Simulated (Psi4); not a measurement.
# Single-point calculation of GeH2ClO

- system: GeH2ClO, multiplicity 2, SMILES [O][GeH2][Cl]
- method: HF/def2-SVPD, UHF (Psi4 1.11)

The geometry comes from this level: PBE0-D4/def2-TZVP.

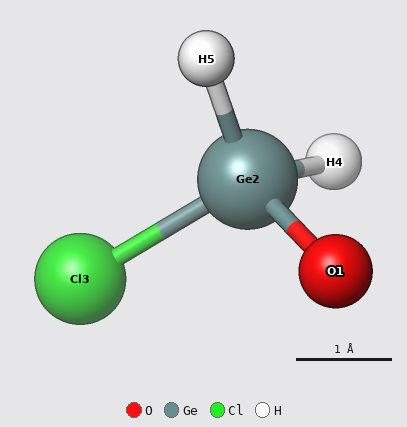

**Figure 1.** The structure (ball-and-stick view, seen at a tilt; atoms are numbered from 1 in the order of the input). Sticks mark near contacts.

Input (clgeh2o.dat)
```
memory 1600 MB

molecule mol {
  0 2
  O     -0.272400    -0.591800     1.625500
  Ge     0.123700    -0.081200    -0.034500
  Cl    -1.347100     1.290100    -0.778900
  H      0.081000    -1.343800    -0.899000
  H      1.464600     0.653000     0.045400
  symmetry c1
}

set basis def2-SVPD
set reference uhf
set scf_type df

energy_value = energy("scf")
```

Run on 1 thread of INTEL XEON PLATINUM @ 2.30GHz (Emerald Rapids), 24 GiB of memory available, shared host.

Launch command:
```bash
psi4 -i clgeh2o.dat -o clgeh2o.out -n 1
```

Output
```
Psi4 1.11 release

   => Loading Basis Set <=

    Name: DEF2-SVPD
    Role: ORBITAL
    Keyword: BASIS

         ---------------------------------------------------------
                                   SCF
                              UHF Reference
                        1 Threads,   1525 MiB Core
         ---------------------------------------------------------

  ==> Geometry <==

    Molecular point group: c1
    Full point group: C1

    Geometry (in Angstrom), charge = 0, multiplicity = 2:

       Center              X                  Y                   Z               Mass
    ------------   -----------------  -----------------  -----------------  -----------------
         O            0.048810567142    -0.819922816743     1.662127611679    15.994914619570
         GE           0.444910567142    -0.309322816743     0.002127611679    73.921177761000
         CL          -1.025889432858     1.061977183257    -0.742272388321    34.968852682000
         H            0.402210567142    -1.571922816743    -0.862372388321     1.007825032230
         H            1.785810567142     0.424877183257     0.082027611679     1.007825032230

  Running in c1 symmetry.

  Rotational constants: A =      0.47524  B =      0.11472  C =      0.09601 [cm^-1]
  Rotational constants: A =  14247.46904  B =   3439.12160  C =   2878.42385 [MHz]
  Nuclear repulsion =  264.047620248749411

  Charge       = 0
  Multiplicity = 2
  Electrons    = 59
  Nalpha       = 30
  Nbeta        = 29

  ==> Algorithm <==

  SCF Algorithm Type is DF.
  DIIS enabled.
  MOM disabled.
  Fractional occupation disabled.
  Guess Type is SAD.
  Energy threshold   = 1.00e-06
  Density threshold  = 1.00e-06
  Integral threshold = 1.00e-12

  ==> Primary Basis <==

  Basis Set: DEF2-SVPD
    Blend: DEF2-SVPD
    Number of shells: 42
    Number of basis functions: 104
    Number of Cartesian functions: 112
    Spherical Harmonics?: true
    Max angular momentum: 2

   => Loading Basis Set <=

    Name: (DEF2-SVPD AUX)
    Role: JKFIT
    Keyword: DF_BASIS_SCF

  ==> Integral Setup <==

  DFHelper Memory: AOs need 0.045 GiB; user supplied 1.118 GiB.
  SCF_SUBTYPE=INCORE selected. In-core MEM_DF algorithm will be used.
  Using in-core AOs.

  ==> MemDFJK: Density-Fitted J/K Matrices <==

    J tasked:                   Yes
    K tasked:                   Yes
    wK tasked:                   No
    Memory [MiB]:              1144
    Algorithm:                 Core
    Schwarz Cutoff:           1E-12
    Mask sparsity (%):       0.9246
    Fitting Condition:        1E-10

   => Auxiliary Basis Set <=

  Basis Set: (DEF2-SVPD AUX)
    Blend: DEF2-UNIVERSAL-JKFIT
    Number of shells: 135
    Number of basis functions: 507
    Number of Cartesian functions: 659
    Spherical Harmonics?: true
    Max angular momentum: 5

  Minimum eigenvalue in the overlap matrix is 8.7076460937E-04.
  Reciprocal condition number of the overlap matrix is 1.2950360922E-04.
    Using symmetric orthogonalization.

  ==> Pre-Iterations <==

  SCF Guess: Superposition of Atomic Densities via on-the-fly atomic UHF (no occupation information).

   -------------------------
    Irrep   Nso     Nmo
   -------------------------
     A        104     104
   -------------------------
    Total     104     104
   -------------------------

  ==> Iterations <==

                           Total Energy        Delta E     RMS |[F,P]|

   @DF-UHF iter SAD: -2605.93438872614479   -2.60593e+03   0.00000e+00
   @DF-UHF iter   1: -2609.18767869521889   -3.25329e+00   2.05429e-02 DIIS/ADIIS
   @DF-UHF iter   2: -2609.76424789102566   -5.76569e-01   1.68882e-02 DIIS/ADIIS
   @DF-UHF iter   3: -2610.39700614134335   -6.32758e-01   1.36733e-03 DIIS/ADIIS
   @DF-UHF iter   4: -2610.43384603735285   -3.68399e-02   7.43226e-04 DIIS/ADIIS
   @DF-UHF iter   5: -2610.44258564354504   -8.73961e-03   3.70365e-04 DIIS/ADIIS
   @DF-UHF iter   6: -2610.44427558173902   -1.68994e-03   9.90489e-05 DIIS
   @DF-UHF iter   7: -2610.44445644426651   -1.80863e-04   5.18427e-05 DIIS
   @DF-UHF iter   8: -2610.44451298893637   -5.65447e-05   2.74299e-05 DIIS
   @DF-UHF iter   9: -2610.44453008554865   -1.70966e-05   1.03906e-05 DIIS
   @DF-UHF iter  10: -2610.44453216285046   -2.07730e-06   3.17721e-06 DIIS
   @DF-UHF iter  11: -2610.44453239601080   -2.33160e-07   1.04454e-06 DIIS
   @DF-UHF iter  12: -2610.44453241746260   -2.14518e-08   3.99961e-07 DIIS
  Energy and wave function converged.

  ==> Post-Iterations <==

   @Spin Contamination Metric:   8.595245746E-03
   @S^2 Expected:                7.500000000E-01
   @S^2 Observed:                7.585952457E-01
   @S   Expected:                5.000000000E-01
   @S   Observed:                5.000000000E-01

    Orbital Energies [Eh]
    ---------------------

    Alpha Occupied:

       1A   -405.276024     2A   -104.807296     3A    -52.199445
       4A    -46.301461     5A    -46.300936     6A    -46.300513
       7A    -20.636821     8A    -10.568242     9A     -8.042785
      10A     -8.040283    11A     -8.040246    12A     -7.257936
      13A     -5.237815    14A     -5.236345    15A     -5.234520
      16A     -1.717943    17A     -1.713785    18A     -1.709552
      19A     -1.706955    20A     -1.706548    21A     -1.341555
      22A     -1.096756    23A     -0.747650    24A     -0.674261
      25A     -0.589601    26A     -0.584228    27A     -0.535287
      28A     -0.509943    29A     -0.473891    30A     -0.461095

    Alpha Virtual:

      31A      0.071677    32A      0.090217    33A      0.097571
      34A      0.121107    35A      0.134834    36A      0.145520
      37A      0.157829    38A      0.162992    39A      0.199196
      40A      0.204597    41A      0.213712    42A      0.219566
      43A      0.248308    44A      0.270728    45A      0.278392
      46A      0.283966    47A      0.291942    48A      0.306001
      49A      0.341908    50A      0.360557    51A      0.362883
      52A      0.402693    53A      0.408886    54A      0.436412
      55A      0.440813    56A      0.449039    57A      0.462473
      58A      0.488480    59A      0.505372    60A      0.558099
      61A      0.622890    62A      0.643708    63A      0.670990
      64A      0.679897    65A      0.714980    66A      0.753345
      67A      0.767731    68A      0.833677    69A      0.857977
      70A      0.888716    71A      0.903076    72A      0.918291
      73A      0.957446    74A      1.056418    75A      1.182387
      76A      1.205441    77A      1.244885    78A      1.244952
      79A      1.279732    80A      1.287947    81A      1.372944
      82A      1.399506    83A      1.416319    84A      1.447263
      85A      1.522331    86A      1.598345    87A      1.736333
      88A      1.902321    89A      1.913612    90A      2.018622
      91A      2.057781    92A      2.059514    93A      2.226005
      94A      2.330676    95A      2.796669    96A      2.928913
      97A      2.946876    98A      3.004678    99A      3.054829
     100A      3.109784   101A      3.111927   102A      3.135423
     103A      3.197755   104A      3.464089

    Beta Occupied:

       1A   -405.276322     2A   -104.807422     3A    -52.199405
       4A    -46.301521     5A    -46.300948     6A    -46.300375
       7A    -20.595745     8A    -10.568379     9A     -8.043102
      10A     -8.040476    11A     -8.040361    12A     -7.258309
      13A     -5.238114    14A     -5.236787    15A     -5.234412
      16A     -1.716882    17A     -1.714093    18A     -1.708770
      19A     -1.706655    20A     -1.705413    21A     -1.183763
      22A     -1.095595    23A     -0.735001    24A     -0.558536
      25A     -0.549065    26A     -0.544794    27A     -0.488123
      28A     -0.470300    29A     -0.461552

    Beta Virtual:

      30A      0.042751    31A      0.072028    32A      0.091742
      33A      0.099154    34A      0.122488    35A      0.135142
      36A      0.146228    37A      0.165844    38A      0.173640
      39A      0.206310    40A      0.213935    41A      0.218853
      42A      0.248431    43A      0.252505    44A      0.272577
      45A      0.279945    46A      0.284416    47A      0.293477
      48A      0.316909    49A      0.345008    50A      0.364946
      51A      0.366046    52A      0.405469    53A      0.409040
      54A      0.438757    55A      0.449795    56A      0.453426
      57A      0.463436    58A      0.498238    59A      0.507454
      60A      0.561739    61A      0.631630    62A      0.642926
      63A      0.686455    64A      0.694127    65A      0.714086
      66A      0.760772    67A      0.769215    68A      0.835555
      69A      0.858876    70A      0.902982    71A      0.914089
      72A      0.920879    73A      0.965500    74A      1.056802
      75A      1.185703    76A      1.209093    77A      1.244726
      78A      1.245352    79A      1.282336    80A      1.290339
      81A      1.377059    82A      1.399803    83A      1.427141
      84A      1.539011    85A      1.579518    86A      1.630539
      87A      1.738211    88A      1.906208    89A      1.925331
      90A      2.029718    91A      2.063325    92A      2.067847
      93A      2.228685    94A      2.334000    95A      2.808106
      96A      2.927838    97A      2.946928    98A      3.005691
      99A      3.061165   100A      3.214482   101A      3.222305
     102A      3.224854   103A      3.239523   104A      3.501542

    Final Occupation by Irrep:
              A
    DOCC [    29 ]
    SOCC [     1 ]
    NA   [    30 ]
    NB   [    29 ]

  @DF-UHF Final Energy: -2610.44453241746260

   => Energetics <=

    Nuclear Repulsion Energy =            264.0476202487494106
    One-Electron Energy =               -4159.8542959770293237
    Two-Electron Energy =                1285.3621433108171459
    Total Energy =                      -2610.4445324174630514

  UHF NO Occupations:
  HONO-2 :   28  A 1.9989379
  HONO-1 :   29  A 1.9979941
  HONO-0 :   30  A 1.0000000
  LUNO+0 :   31  A 0.0020059
  LUNO+1 :   32  A 0.0010621
  LUNO+2 :   33  A 0.0008072
  LUNO+3 :   34  A 0.0003786

Computation Completed

Properties will be evaluated at   0.000000,   0.000000,   0.000000 [a0]

Properties computed using the SCF density matrix

 Multipole Moments:

 ------------------------------------------------------------------------------------
     Multipole            Electronic (a.u.)      Nuclear  (a.u.)        Total (a.u.)
 ------------------------------------------------------------------------------------

 L = 1.  Multiply by 2.5417464519 to convert [e a0] to [Debye]
 Dipole X            :          1.9012087           -1.1800896            0.7211191
 Dipole Y            :         -1.1082249            0.8482108           -0.2600141
 Dipole Z            :         -0.4429858           -0.0640067           -0.5069925
 Magnitude           :                                                    0.9190547

 ------------------------------------------------------------------------------------

	total time  =          1 seconds =       0.02 minutes

    Psi4 run time: 0:00:01.26
```

Summary

| quantity | value |
| --- | --- |
| outcome | converged |
| total energy | −2610.444532 hartree |
| basis functions | 104 |
| ⟨S²⟩ | 0.759 |
| dipole moment | 2.34 D |
| wall time | 2.1 s |
| peak memory | 0.25 GiB |
